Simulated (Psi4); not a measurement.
**BLYP/cc-pVDZ run of C3H5NO (SMILES COCC#N)**

Aim: the vertical ionisation energy of C3H5NO at BLYP/cc-pVDZ, from 2 runs. Input form: a Python script.

Program for the calculation: Psi4 1.11.

### Step 1. Starting point

The species is C3H5NO (10 atoms), meant as a singlet with charge 0. As SMILES, `COCC#N`. Geometry: relaxed at PBE0-D4/def2-TZVP. This is one conformer, not always the lowest.

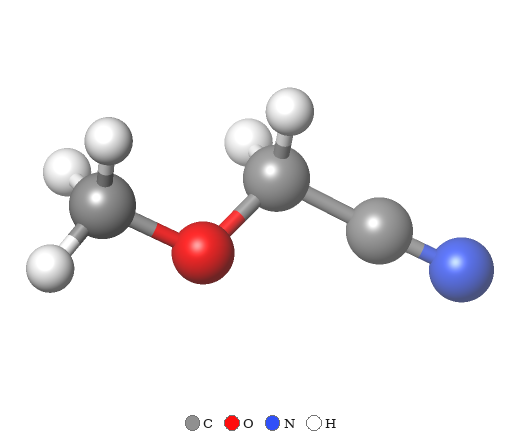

Viewed from a chosen angle; carbon grey, oxygen red, nitrogen blue, hydrogen white.

### Step 2. Energy and forces at BLYP/cc-pVDZ

job.py

```python
import psi4

psi4.set_memory(1600000000)
psi4.set_num_threads(1)
psi4.set_output_file('psi4.out', False)

mol = psi4.geometry("""
C
O 1 1.406069
C 2 1.395222 1 111.59104
C 3 1.458902 2 109.61239 1 179.98427
N 4 1.148225 2 147.49903 3 -179.99912
H 1 1.097977 2 111.40671 3 60.80372
H 1 1.08878 6 109.11072 2 -117.94219
H 1 1.097998 7 109.10327 6 118.66681
H 3 1.100793 2 111.658 1 60.06611
H 3 1.100796 9 107.32846 2 122.66944
units angstrom
symmetry c1
""")

options = {'basis': 'cc-pVDZ', 'puream': True, 'e_convergence': 1e-09, 'd_convergence': 1e-08, 'scf_type': 'pk', 'dft_radial_points': 99, 'dft_spherical_points': 590}
psi4.set_options(options)

energy_value, wavefunction = psi4.gradient("blyp", molecule=mol, return_wfn=True)
psi4.oeprop(wavefunction, "DIPOLE", "LOWDIN_CHARGES", "MAYER_INDICES")
print('gradient / Eh bohr^-1')
print(energy_value.np.round(6))
print(f'energy = {wavefunction.energy():.10f} Eh')
```

Command:

```
$ python job.py
```

psi4.out:

```text
[...]
  Running in c1 symmetry.
[...]
  Nuclear repulsion =  157.940023903018215
[...]
  Multiplicity = 1
[...]
  Nalpha       = 19
  Nbeta        = 19
[...]
    Number of basis functions: 95
[...]
   @RKS iter   1:  -246.80024483173401   -2.17713e-01   8.91964e-03 ADIIS/DIIS
[...]
   @RKS iter  13:  -247.18196944069413   -2.47269e-12   1.55182e-09 DIIS
[...]
    Orbital Energies [Eh]
    ---------------------
    Doubly Occupied:
       1A    -18.816155     2A    -14.022329     3A    -10.020887
       4A     -9.983373     5A     -9.961184     6A     -0.974833
       7A     -0.821982     8A     -0.701086     9A     -0.609863
      10A     -0.484840    11A     -0.463171    12A     -0.453455
      13A     -0.382863    14A     -0.379074    15A     -0.306555
      16A     -0.299781    17A     -0.293151    18A     -0.289744
      19A     -0.229903
[...]
  @RKS Final Energy:  -247.18196944069413
   => Energetics <=
    Nuclear Repulsion Energy =            157.9400239030182149
    One-Electron Energy =                -647.1386328545560218
    Two-Electron Energy =                 275.5504957997309248
    DFT Exchange-Correlation Energy =     -33.5338562888872218
    Empirical Dispersion Energy =           0.0000000000000000
    VV10 Nonlocal Energy =                  0.0000000000000000
    Total Energy =                       -247.1819694406941323
[...]
  -Total Gradient:
     Atom            X                  Y                   Z
    ------   -----------------  -----------------  -----------------
       1       -0.000009682459    -0.001255552102     0.002768847860
       2       -0.000010948112    -0.018363917368    -0.008878619609
       3        0.000004497593     0.004297398817    -0.003635095814
       4        0.000015197954     0.000724592251     0.044499391368
       5       -0.000015180495    -0.000517732470    -0.058102543633
       6        0.009176628423     0.005550936385     0.005902637068
       7        0.000006656135    -0.010726390262     0.003767654764
       8       -0.009167682785     0.005551842166     0.005889824270
       9       -0.008849957700     0.007368431386     0.003894826144
      10        0.008850467128     0.007372029007     0.003884691078
[...]
 Multipole Moments:
 ------------------------------------------------------------------------------------
     Multipole            Electronic (a.u.)      Nuclear  (a.u.)        Total (a.u.)
 ------------------------------------------------------------------------------------
 L = 1.  Multiply by 2.5417464519 to convert [e a0] to [Debye]
 Dipole X            :          0.0008278           -0.0011298           -0.0003021
 Dipole Y            :         -0.2460845           -0.0383388           -0.2844233
 Dipole Z            :          6.4349336           -8.0686220           -1.6336884
 Magnitude           :                                                    1.6582625
[...]
```

On the terminal:

```text
gradient / Eh bohr^-1
[[-1.0000e-05 -1.2560e-03  2.7690e-03]
 [-1.1000e-05 -1.8364e-02 -8.8790e-03]
 [ 4.0000e-06  4.2970e-03 -3.6350e-03]
 [ 1.5000e-05  7.2500e-04  4.4499e-02]
 [-1.5000e-05 -5.1800e-04 -5.8103e-02]
 [ 9.1770e-03  5.5510e-03  5.9030e-03]
 [ 7.0000e-06 -1.0726e-02  3.7680e-03]
 [-9.1680e-03  5.5520e-03  5.8900e-03]
 [-8.8500e-03  7.3680e-03  3.8950e-03]
 [ 8.8500e-03  7.3720e-03  3.8850e-03]]
energy = -247.1819694407 Eh
```

Run time: 27 s. Hardware: 1 thread of Intel Xeon 6975P-C (Granite Rapids), shared host; peak memory 0.87 GiB.

### Step 3. The doublet cation

job.py

```python
import psi4

psi4.set_memory('1600 MB')
psi4.set_num_threads(1)
psi4.set_output_file('run.log', False)

molecule = psi4.geometry("""
1 2
C      0.002500    -0.162100    -1.509400
O      0.669600    -0.111300    -0.272700
C     -0.217300     0.116000     0.780100
C      0.518300     0.160200     2.039200
N      1.066300     0.200800     3.047400
H     -0.510800     0.783800    -1.727000
H      0.758500    -0.341100    -2.272200
H     -0.733400    -0.976600    -1.534700
H     -0.975100    -0.679200     0.851800
H     -0.753400     1.070000     0.660800
units angstrom
symmetry c1
""")

psi4.set_options({
    'basis': 'cc-pVDZ',
    'reference': 'uks',
    'puream': True,
    'e_convergence': 1e-09,
    'd_convergence': 1e-08,
    'scf_type': 'pk',
    'dft_radial_points': 99,
    'dft_spherical_points': 590,
    'maxiter': 100,
})

energy_value, wavefunction = psi4.gradient('blyp', return_wfn=True)
psi4.oeprop(wavefunction, 'LOWDIN_CHARGES', 'DIPOLE', 'WIBERG_LOWDIN_INDICES', title='BLYP')
print('gradient / Eh bohr^-1')
print(energy_value.np.round(6))
print(f'energy = {wavefunction.energy():.10f} Eh')
for k, v in sorted(psi4.core.scalar_variables().items()):
    print(f'{k:45s} {v:18.10f}')
```

Command:

```
$ python job.py
```

run.log, shortened:

```text
[...]
  Running in c1 symmetry.
[...]
  Nuclear repulsion =  157.940046966713766
[...]
  Multiplicity = 2
[...]
  Nalpha       = 19
  Nbeta        = 18
[...]
    Number of basis functions: 95
[...]
   @UKS iter   1:  -246.50158869626028    8.09440e-02   8.09306e-03 ADIIS/DIIS
[...]
   @UKS iter  17:  -246.81756396292684   -7.21911e-12   4.26427e-09 DIIS
[...]
   @S^2 Observed:                7.519340343E-01
[...]
  @UKS Final Energy:  -246.81756396292684
   => Energetics <=
    Nuclear Repulsion Energy =            157.9400469667137656
    One-Electron Energy =                -637.5444690381609689
    Two-Electron Energy =                 265.9496831482048265
    DFT Exchange-Correlation Energy =     -33.1628250396844848
    Empirical Dispersion Energy =           0.0000000000000000
    VV10 Nonlocal Energy =                  0.0000000000000000
    Total Energy =                       -246.8175639629268403
[...]
  -Total Gradient:
     Atom            X                  Y                   Z
    ------   -----------------  -----------------  -----------------
       1       -0.013310995197     0.004478733605     0.025503128691
       2        0.005348667458    -0.000266721080     0.003698965772
       3       -0.024962612538    -0.000384525211    -0.032524778358
       4        0.039415044360     0.001924224595     0.063465555115
       5       -0.037980340542    -0.002873882839    -0.070445269394
       6        0.008003654468    -0.010418300758    -0.000520882217
       7       -0.007990749833     0.001703734668     0.006390243215
       8        0.010296702657     0.007764650398    -0.002517690262
       9        0.011833220568     0.008849203788     0.002403167708
      10        0.009344360311    -0.010777623798     0.004539348788
[...]
 Multipole Moments:
 ------------------------------------------------------------------------------------
     Multipole            Electronic (a.u.)      Nuclear  (a.u.)        Total (a.u.)
 ------------------------------------------------------------------------------------
 L = 1.  Multiply by 2.5417464519 to convert [e a0] to [Debye]
 Dipole X            :          2.3702800           -3.8613703           -1.4910903
 Dipole Y            :          0.2556965           -0.2842285           -0.0285320
 Dipole Z            :          5.0882049           -7.0790636           -1.9908587
 Magnitude           :                                                    2.4875053
[...]
```

On the terminal:

```text
gradient / Eh bohr^-1
[[-0.013311  0.004479  0.025503]
 [ 0.005349 -0.000267  0.003699]
 [-0.024963 -0.000385 -0.032525]
 [ 0.039415  0.001924  0.063466]
 [-0.03798  -0.002874 -0.070445]
 [ 0.008004 -0.010418 -0.000521]
 [-0.007991  0.001704  0.00639 ]
 [ 0.010297  0.007765 -0.002518]
 [ 0.011833  0.008849  0.002403]
 [ 0.009344 -0.010778  0.004539]]
energy = -246.8175639629 Eh
CURRENT ENERGY                                   -246.8175639629
CURRENT REFERENCE ENERGY                         -246.8175639629
DD SOLVATION ENERGY                                 0.0000000000
DFT FUNCTIONAL TOTAL ENERGY                      -246.8175639629
DFT TOTAL ENERGY                                 -246.8175639629
DFT VV10 ENERGY                                     0.0000000000
DFT XC ENERGY                                     -33.1628250397
GRID ELECTRONS ALPHA                               19.0000002276
GRID ELECTRONS BETA                                18.0000004601
GRID ELECTRONS TOTAL                               37.0000006877
NUCLEAR REPULSION ENERGY                          157.9400469667
ONE-ELECTRON ENERGY                              -637.5444690382
PCM POLARIZATION ENERGY                             0.0000000000
PE ENERGY                                           0.0000000000
SCF ITERATION ENERGY                             -246.8175639629
SCF ITERATIONS                                     17.0000000000
SCF TOTAL ENERGY                                 -246.8175639629
TWO-ELECTRON ENERGY                               265.9496831482
XC GRID RADIAL POINTS                              99.0000000000
XC GRID SPHERICAL POINTS                          590.0000000000
XC GRID TOTAL POINTS                           548969.0000000000
```

Wall time 43 s (1 thread of Intel Xeon 6975P-C (Granite Rapids), shared host); peak memory 0.85 GiB.

### Step 4. What came out

Level: BLYP/cc-pVDZ.

| quantity | value |
| --- | --- |
| singlet C3H5NO: total energy | -247.18197 Eh |
| singlet C3H5NO: dipole moment | 4.21 D |
| singlet C3H5NO: HOMO energy | -6.26 eV |
| singlet C3H5NO: LUMO energy | -0.51 eV |
| singlet C3H5NO: HOMO–LUMO gap | 5.75 eV |
| singlet C3H5NO: largest force on an atom | 2.988 eV/Å |
| doublet cation: total energy | -246.81756 Eh |
| doublet cation: HOMO energy (highest over α and β) | -13.95 eV |
| doublet cation: LUMO energy (lowest over α and β) | -13.35 eV |
| doublet cation: ⟨S²⟩ | 0.752 |
| doublet cation: largest force on an atom | 4.118 eV/Å |
| vertical ionisation energy (to the doublet cation) | 9.916 eV |

What this shows: The vertical ionisation energy comes to 9.92 eV (957 kJ/mol). The largest force (singlet C3H5NO) is 2.99 eV/Å: the shape isn't a stationary point for this species at this level. The negative HOMO energy of the first species, 6.26 eV, lies 3.66 eV below that difference.
